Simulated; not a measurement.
## Electronic structure of C$_{4}$H$_{5}$N (SMILES N#CC1CC1) in real space

Input

```
crystal:
  periodic: [false, false, false]
  atoms:
    - { symbol: "N", position_ang: [2.7968, -0.3896, -0.1035] }
    - { symbol: C, position_ang: [1.6886, -0.2403, 0.2043] }
    - { symbol: C, position_ang: [0.3163, -0.0554, 0.5852] }
    - { symbol: C, position_ang: [-0.7747, -0.6444, -0.2753] }
    - { symbol: C, position_ang: [-0.5666, 0.8421, -0.2471] }
    - { symbol: H, position_ang: [0.141, -0.0511, 1.6562] }
    - { symbol: H, position_ang: [-0.499, -1.1778, -1.179] }
    - { symbol: H, position_ang: [-1.6507, -1.0456, 0.222] }
    - { symbol: H, position_ang: [-0.1504, 1.3125, -1.1319] }
    - { symbol: H, position_ang: [-1.3014, 1.4496, 0.2692] }
basis:
  gaussian:
    orbitals: def2-SVP
hamiltonian:
  xc: hse06
output:
  orbitals: {}
  forces: true
```

Command:

```sh
python run_methods.py
```

Not at a stationary point (largest force 0.6 eV/Å).

The calculation used SCF HSE06, Gaussian basis.

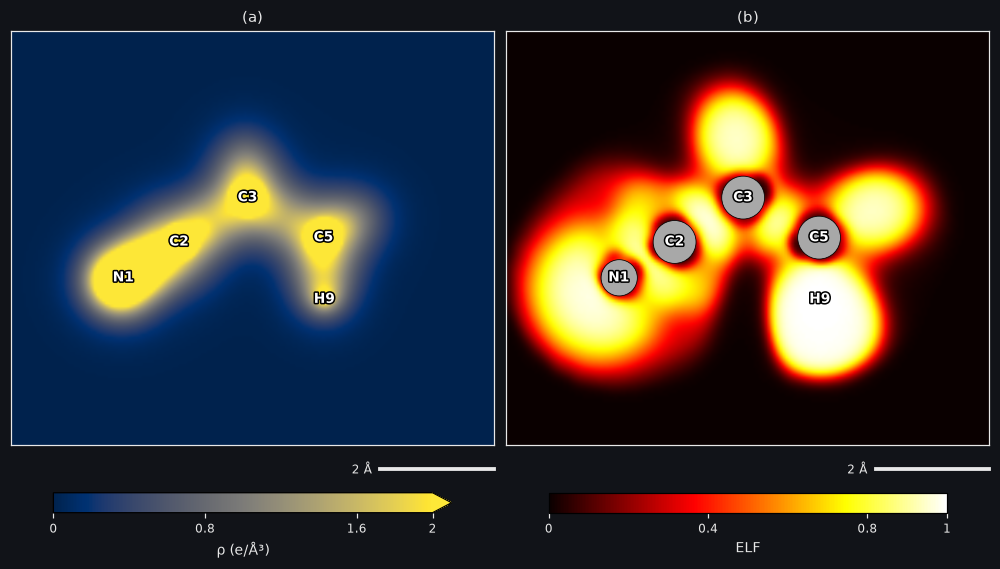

Figure 1. (a) electron density; (b) ELF on the plane of atoms C2, C3 and C5. Grey discs cover the atomic cores in the ELF map.

### What do the fields say about this system?

- Atoms in the plane: N, C and H.
- C–N (1.16 Å): the density is about 3.4 e/Å³ at the midpoint; the ELF peaks at about 0.85 between the atoms: a short, multiple covalent bond.
- C–C (1.44 Å): the density is about 1.9 e/Å³ at the midpoint; the ELF peaks at about 0.95 between the atoms; a covalent bond.
- C–H (1.09 Å): the density is about 2 e/Å³ at the midpoint; the ELF climbs to about 1 towards the hydrogen, as it does in any bond to H (a covalent bond by its length).
- C–C (1.51 Å): the density is about 1.6 e/Å³ at the midpoint; the ELF peaks at about 0.90 between the atoms: localised, covalent bonding.
- The ELF also peaks beside N1, away from the bonds: lone-pair regions.

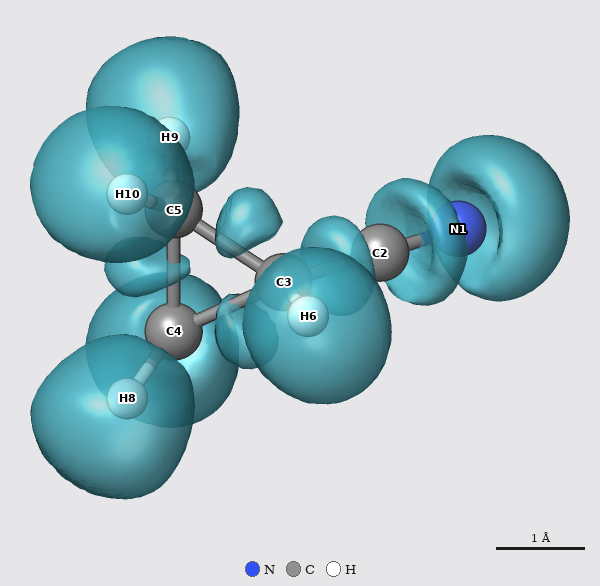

Figure 2. Isosurface of the ELF at 0.8 (cyan), seen at a tilt. Only the valence region is drawn (cores and ρ < 0.01 e/Å³ removed).

### Where are the electrons localised?

The surface consists of four regions between bonded C–C atoms (shared pairs), one region between bonded C–N atoms (shared pairs), five regions around hydrogen nuclei and one lobe on N, pointing away from the bonds (lone pairs).

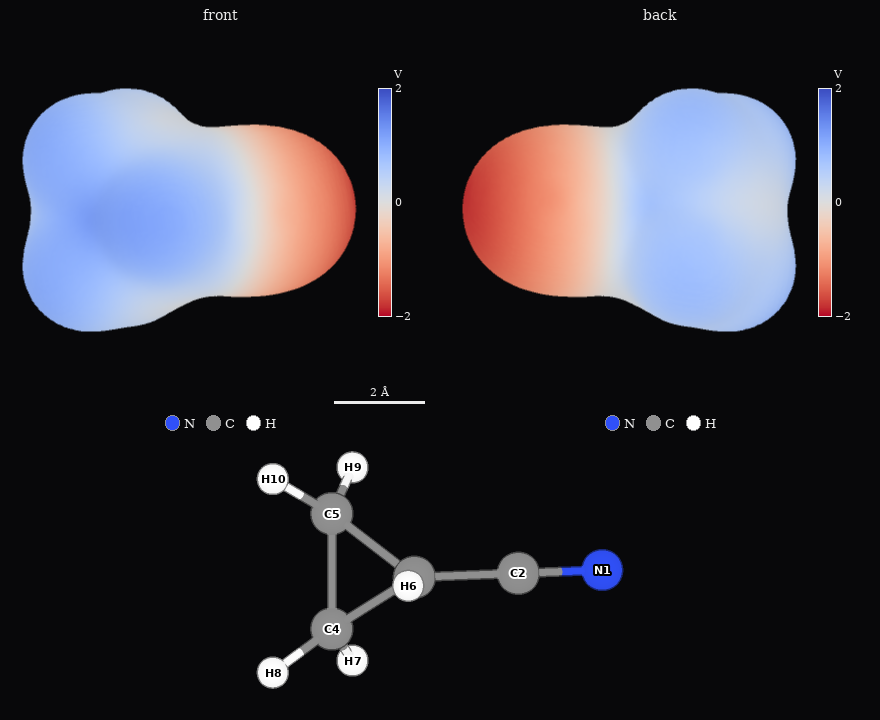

Figure 3. The molecular electrostatic potential painted on the density surface at 0.001 e/bohr³, seen from the front and from behind; the colour scale runs from red (negative) to blue (positive). The bare structure is drawn below in the same view.

### Where is the surface potential most negative and most positive?

The most negative region (about −1.8 V) lies over N1, the most positive (about +1.1 V) over C3, C4, C5 and H6. N1 is a likely acceptor of a hydrogen bond.

Time and hardware: the run behind this (10 atoms in its input) took 3.2 s of wall time on one thread of Arm Neoverse V2. The host was shared with other jobs. The program was a development build.
